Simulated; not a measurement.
**Geometry relaxation of WCl2F5 (part 1 of 2)**

The run: geometry relaxation of WCl2F5, multiplicity 2. Method and program: UKS PBE/def2-SVP.

The input holds or restrains some coordinates. It belongs to a series of runs on one base structure; here: pulled along the bonds that form and break, towards end B. Figures and captions count atoms from 1; the log counts them from 0 in places.

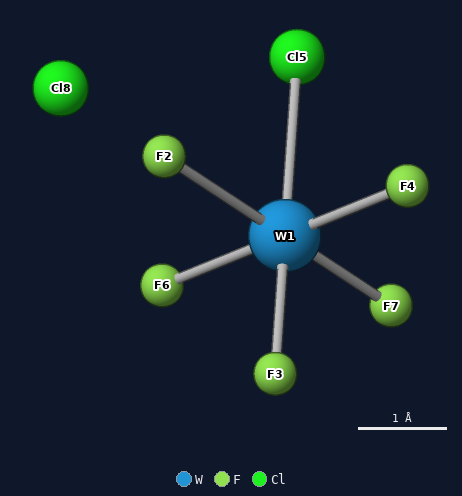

*The input geometry (ball-and-stick view, seen at a tilt; atoms are numbered from 1 in the order of the input). Sticks mark near contacts.*

Bond lengths as drawn: Cl–W 2.39 Å and F–W 1.85 to 2.10 Å.

## Input file
```yaml
crystal:
  periodic: [false, false, false]
  atoms:
    - { symbol: W, position_ang: [0.0, 0.0, 0.0] }
    - { symbol: F, position_ang: [0.0, 0.0, 2.1] }
    - { symbol: F, position_ang: [1.85, 0.0, 0.0] }
    - { symbol: F, position_ang: [0.0, 1.85, 0.0] }
    - { symbol: Cl, position_ang: [-2.39, 0.0, 0.0] }
    - { symbol: F, position_ang: [0.0, -1.85, 0.0] }
    - { symbol: F, position_ang: [0.0, 0.0, -1.85] }
    - { symbol: Cl, position_ang: [0.0, 0.0, 3.9] }
magnetization:
  spin_polarized: true
  initial_magnetization: 1
basis:
  gaussian: { orbitals: def2-SVP }
hamiltonian:
  xc: pbe
relax:
  f_tol: 0.15
  max_steps: 25
  restrain:
    - { distance: [1, 7], at: 1.5, k: 30.0 }
    - { distance: [0, 1], at: 3.05, k: 30.0 }
```

Launched with:
```bash
dft run input.yaml --threads 4 --pin off --max-ram 5120MiB --backend cpu --events-out ev --progress --plain --runs-dir out
```

## Log
```
The last accepted step is kept in [file] (removed where the run ends without a failure and the disk answers)
Engine: dft, x86_64-unknown-linux-gnu
Functional definition: PBE
  parameter kappa = 0.804
  parameter beta = 0.06672455060314922
  exchange = pbe_x(kappa = kappa, mu = beta*pi^2/3)
  correlation = pbe_c(beta = beta)
1437 factors; their error is unknown
mean field evaluation 1: about -40406.6688 eV, gradient 5.8e1 eV
mean field evaluation 2: about -40087.0765 eV, gradient 2.2e2 eV
mean field evaluation 4: about -40278.9719 eV, gradient 1.4e2 eV
mean field evaluation 8: about -40419.6997 eV, gradient 4.6e-1 eV
mean field evaluation 16: about -40419.6297 eV, gradient 5.6e-5 eV
mean field evaluation 32: about -40417.9644 eV, gradient 2.0e-1 eV
mean field evaluation 64: about -40419.6009 eV, gradient 7.6e-1 eV
mean field evaluation 96: about -40413.3901 eV, gradient 2.1e1 eV
mean field evaluation 128: about -40419.3930 eV, gradient 2.9e0 eV
mean field evaluation 160: about -40418.0547 eV, gradient 6.8e0 eV
mean field -40419.62967441 eV, -1485.3939931257 hartree, gradient 3.6e-6 eV, S^2 0.752409; 10 other end points of the search recorded, 0 dependent functions left out
the calculation of the forces begins
reference -40419.62974416 eV, -1485.3939956889 hartree; 47, 46 occupied and 91, 92 virtual orbitals, 1437 factors
relax step   1: F+E_penalty+E_count = -40419.62967441 eV  Δ(F+E_penalty+E_count) = +0.000e0 eV  max|allowed force component| = 6.698e0 eV/Å  E_restraint = 14.88750000 eV  max|allowed force component, restraints' pulls added| = 3.080e1 eV/Å  Δτ_max = 0.0000 Å  (616 SCF iters, accepted)
  distance F 1 - Cl 7 = 1.8000 Å
  distance W 0 - F 1 = 2.1000 Å
these checks for a lower state are left out or cut short: starts, cluster_reference, orbital_swaps, neighbouring_geometries, increment
1437 factors; their error is unknown
mean field evaluation 192: about -40418.1332 eV, gradient 3.4e0 eV
mean field -40418.83885198 eV, -1485.3649309372 hartree, gradient 2.0e-6 eV, S^2 0.753214; 1 other end points of the search recorded, 0 dependent functions left out
[... from here on the field's lines of each further geometry are left out, up to the last ...]
relax step   2: F+E_penalty+E_count = -40418.83885198 eV  Δ(F+E_penalty+E_count) = +7.908e-1 eV  max|allowed force component| = 3.730e0 eV/Å  E_restraint = 5.64503970 eV  max|allowed force component, restraints' pulls added| = 2.016e1 eV/Å  Δτ_max = 0.1945 Å  (134 SCF iters, accepted)
relax step   3: F+E_penalty+E_count = -40418.18616723 eV  Δ(F+E_penalty+E_count) = +6.527e-1 eV  max|allowed force component| = 5.804e0 eV/Å  E_restraint = 1.05814023 eV  max|allowed force component, restraints' pulls added| = 4.697e0 eV/Å  Δτ_max = 0.1948 Å  (94 SCF iters, accepted)
relax step   4: F+E_penalty+E_count = -40418.58400803 eV  Δ(F+E_penalty+E_count) = -3.978e-1 eV  max|allowed force component| = 3.836e0 eV/Å  E_restraint = 0.13976270 eV  max|allowed force component, restraints' pulls added| = 2.214e0 eV/Å  Δτ_max = 0.1951 Å  (52 SCF iters, accepted)
relax step   5: F+E_penalty+E_count = -40418.83212443 eV  Δ(F+E_penalty+E_count) = -2.481e-1 eV  max|allowed force component| = 1.762e0 eV/Å  E_restraint = 0.23470152 eV  max|allowed force component, restraints' pulls added| = 2.122e0 eV/Å  Δτ_max = 0.1946 Å  (58 SCF iters, accepted)
relax step   6: F+E_penalty+E_count = -40418.85909049 eV  Δ(F+E_penalty+E_count) = -2.697e-2 eV  max|allowed force component| = 2.369e0 eV/Å  E_restraint = 0.16742546 eV  max|allowed force component, restraints' pulls added| = 8.900e-1 eV/Å  Δτ_max = 0.1272 Å  (46 SCF iters, accepted)
relax step   7: F+E_penalty+E_count = -40418.83743647 eV  Δ(F+E_penalty+E_count) = +2.165e-2 eV  max|allowed force component| = 2.922e0 eV/Å  E_restraint = 0.12970994 eV  max|allowed force component, restraints' pulls added| = 6.081e-1 eV/Å  Δτ_max = 0.1932 Å  (46 SCF iters, accepted)
relax step   8: F+E_penalty+E_count = -40418.86522621 eV  Δ(F+E_penalty+E_count) = -2.779e-2 eV  max|allowed force component| = 2.869e0 eV/Å  E_restraint = 0.12270639 eV  max|allowed force component, restraints' pulls added| = 1.133e-1 eV/Å  Δτ_max = 0.1701 Å  (44 SCF iters, accepted)
relax step   9: F+E_penalty+E_count = -40418.97332206 eV  Δ(F+E_penalty+E_count) = -1.081e-1 eV  max|allowed force component| = 1.531e0 eV/Å  E_restraint = 0.27944350 eV  max|allowed force component, restraints' pulls added| = 2.353e0 eV/Å  Δτ_max = 0.1952 Å  (48 SCF iters, rejected (line search))
relax step  10: F+E_penalty+E_count = -40418.90970268 eV  Δ(F+E_penalty+E_count) = -4.448e-2 eV  max|allowed force component| = 2.443e0 eV/Å  E_restraint = 0.15902690 eV  max|allowed force component, restraints' pulls added| = 6.450e-1 eV/Å  Δτ_max = 0.0946 Å  (41 SCF iters, accepted)
relax step  11: F+E_penalty+E_count = -40418.90639695 eV  Δ(F+E_penalty+E_count) = +3.306e-3 eV  max|allowed force component| = 2.608e0 eV/Å  E_restraint = 0.14273044 eV  max|allowed force component, restraints' pulls added| = 2.415e-1 eV/Å  Δτ_max = 0.0999 Å  (42 SCF iters, accepted)
relax step  12: F+E_penalty+E_count = -40418.89686560 eV  Δ(F+E_penalty+E_count) = +9.531e-3 eV  max|allowed force component| = 2.719e0 eV/Å  E_restraint = 0.12940566 eV  max|allowed force component, restraints' pulls added| = 7.947e-2 eV/Å  Δτ_max = 0.0425 Å  (46 SCF iters, accepted)
relax step  13: F+E_penalty+E_count = -40418.97592066 eV  Δ(F+E_penalty+E_count) = -7.906e-2 eV  max|allowed force component| = 1.680e0 eV/Å  E_restraint = 0.22604769 eV  max|allowed force component, restraints' pulls added| = 1.437e0 eV/Å  Δτ_max = 0.1942 Å  (53 SCF iters, rejected (line search))
relax step  14: F+E_penalty+E_count = -40418.92398101 eV  Δ(F+E_penalty+E_count) = -2.712e-2 eV  max|allowed force component| = 2.368e0 eV/Å  E_restraint = 0.15170296 eV  max|allowed force component, restraints' pulls added| = 3.771e-1 eV/Å  Δτ_max = 0.0945 Å  (49 SCF iters, accepted)
relax step  15: F+E_penalty+E_count = -40418.92021767 eV  Δ(F+E_penalty+E_count) = +3.763e-3 eV  max|allowed force component| = 2.409e0 eV/Å  E_restraint = 0.14390858 eV  max|allowed force component, restraints' pulls added| = 2.189e-1 eV/Å  Δτ_max = 0.0582 Å  (47 SCF iters, accepted)
relax step  16: F+E_penalty+E_count = -40418.93777021 eV  Δ(F+E_penalty+E_count) = -1.755e-2 eV  max|allowed force component| = 2.122e0 eV/Å  E_restraint = 0.15889759 eV  max|allowed force component, restraints' pulls added| = 4.277e-1 eV/Å  Δτ_max = 0.1461 Å  (47 SCF iters, accepted)
relax step  17: F+E_penalty+E_count = -40418.93375603 eV  Δ(F+E_penalty+E_count) = +4.014e-3 eV  max|allowed force component| = 2.156e0 eV/Å  E_restraint = 0.15262183 eV  max|allowed force component, restraints' pulls added| = 3.263e-1 eV/Å  Δτ_max = 0.0208 Å  (44 SCF iters, accepted)
relax step  18: F+E_penalty+E_count = -40418.92030751 eV  Δ(F+E_penalty+E_count) = +1.345e-2 eV  max|allowed force component| = 2.242e0 eV/Å  E_restraint = 0.13484109 eV  max|allowed force component, restraints' pulls added| = 3.545e-2 eV/Å  Δτ_max = 0.0640 Å  (48 SCF iters, accepted)
the calculation of the forces begins
reference -40418.92054552 eV, -1485.3679331196 hartree; 47, 46 occupied and 91, 92 virtual orbitals, 1437 factors
relax step  19: F+E_penalty+E_count = -40418.92047585 eV  Δ(F+E_penalty+E_count) = -1.683e-4 eV  max|allowed force component| = 2.185e0 eV/Å  E_restraint = 0.13392517 eV  max|allowed force component, restraints' pulls added| = 4.449e-2 eV/Å  Δτ_max = 0.0730 Å  (47 SCF iters, accepted)
  distance F 1 - Cl 7 = 1.5943 Å
  distance W 0 - F 1 = 3.0441 Å
1437 factors; their error is unknown
mean field evaluation 448: about -40417.2533 eV, gradient 8.6e0 eV
```

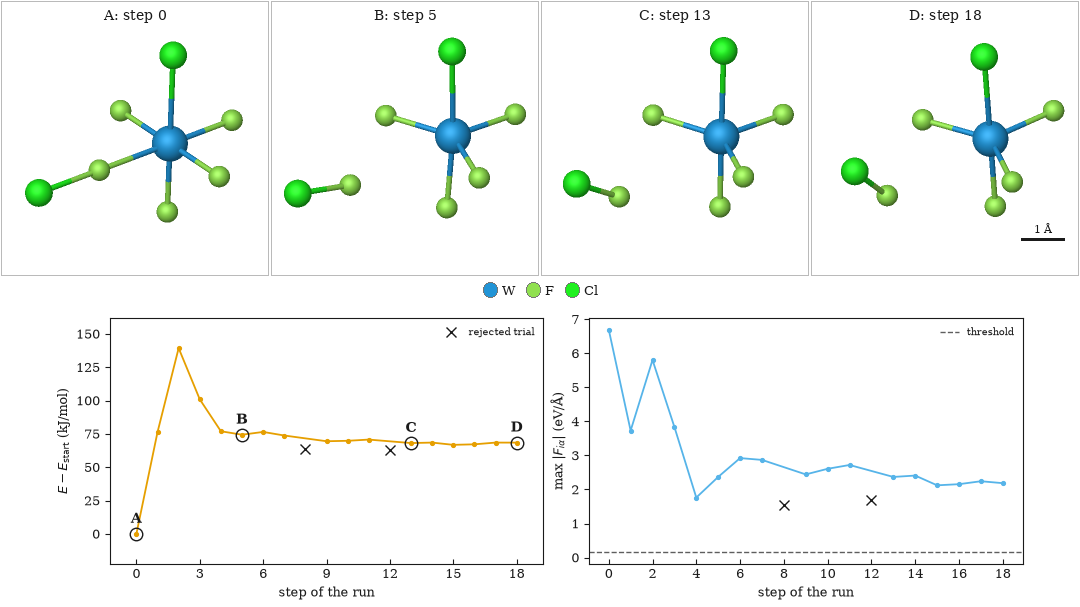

*Frames of the restrained relaxation (ball-and-stick view, seen at a tilt) above the curves, on which the letters mark them (the first geometry is step 0 here and step 1 in the log).*

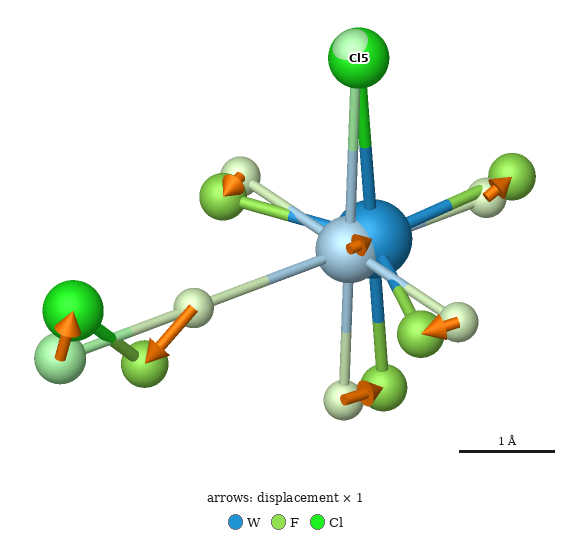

*Start (faint) and end (solid) with the displacements as orange arrows, at true length (ball-and-stick view, seen at a tilt). The two geometries are laid on each other by the best rigid fit.*

The atom that moves furthest after the best rigid fit is F2 (0.79 Å). By element the largest moves are F 0.79 Å, Cl 0.60 Å, W 0.31 Å. Among the contacts that change: W1–F2 2.100 → 3.044 Å, F2–Cl8 1.800 → 1.594 Å, W1–F3 1.850 → 1.911 Å, W1–Cl5 2.390 → 2.330 Å. Bonds break: W1–F2 (2.10 → 3.04 Å). Among the angles that change: F4–W1–F6 180.0° → 137.0°, F4–W1–F7 90.0° → 111.8°, F6–W1–F7 90.0° → 111.0°. After 18 geometry steps the energy has risen by 68.4 kJ/mol. Largest force component: 6.7 eV/Å at the start, 2.2 eV/Å at the end. The line search rejected the trial steps at points 8, 12 (counted from 0) and went back. (Atoms are counted from 1 in the order of the input.)

```
mean field -40418.92047585 eV, -1485.3679305592 hartree, gradient 7.0e-6 eV, S^2 0.752678; 6 other end points of the search recorded, 0 dependent functions left out
the calculation of the forces begins
reference -40418.92054552 eV, -1485.3679331196 hartree; 47, 46 occupied and 91, 92 virtual orbitals, 1437 factors
Total energy: -40418.92054552 eV, -1485.3679331196 hartree
Atom 0 at    -0.016915    -0.001180    -0.313053 Å, force     0.019746    -0.029418     0.159317 eV/Å
Atom 1 at     0.513016    -0.068666     2.683785 Å, force     1.956010    -0.260817    -2.185463 eV/Å
Atom 2 at     1.881921     0.008685    -0.525483 Å, force    -0.036132    -0.001247     0.005826 eV/Å
Atom 3 at     0.079442     1.705615     0.385555 Å, force     0.012356     0.004880    -0.002797 eV/Å
Atom 4 at    -2.331071    -0.010421    -0.044849 Å, force     0.010137     0.004424    -0.001407 eV/Å
Atom 5 at     0.084605    -1.730964     0.327422 Å, force     0.019561     0.013458    -0.013239 eV/Å
Atom 6 at    -0.144628     0.016982    -2.172638 Å, force     0.008420     0.001904     0.044488 eV/Å
Atom 7 at    -0.606370     0.079950     3.809260 Å, force    -1.990099     0.266815     1.993275 eV/Å
Dipole moment:    -0.153487     0.020477     0.441110 e Å
```

## Trajectory as extended XYZ (Å, eV, eV/Å), 19 frames, from step=1 to step=19
```
8
Properties=species:S:1:pos:R:3:forces:R:3 step=1 energy=-40419.62967
W     0.0000    0.0000    0.0000   -1.1928   0.0000   1.0734
F     0.0000    0.0000    2.1000   -0.6288   0.0000  -6.6984
F     1.8500    0.0000    0.0000    0.5170   0.0000   0.2699
F     0.0000    1.8500    0.0000    0.0917   0.3111   0.2256
Cl   -2.3900    0.0000    0.0000    1.2426   0.0000   0.1067
F     0.0000   -1.8500    0.0000    0.0917  -0.3111   0.2256
F     0.0000    0.0000   -1.8500   -0.3545   0.0000  -0.1586
Cl    0.0000    0.0000    3.9000    0.2331   0.0000   4.9558
```

The PBE/def2-SVP relaxation behind this (8 atoms in its input) took 1.7 min of wall time on 4 threads of AMD EPYC 7R43 (Zen 3), with a peak memory of 0.44 GiB. The host was shared, and the program was a development build.
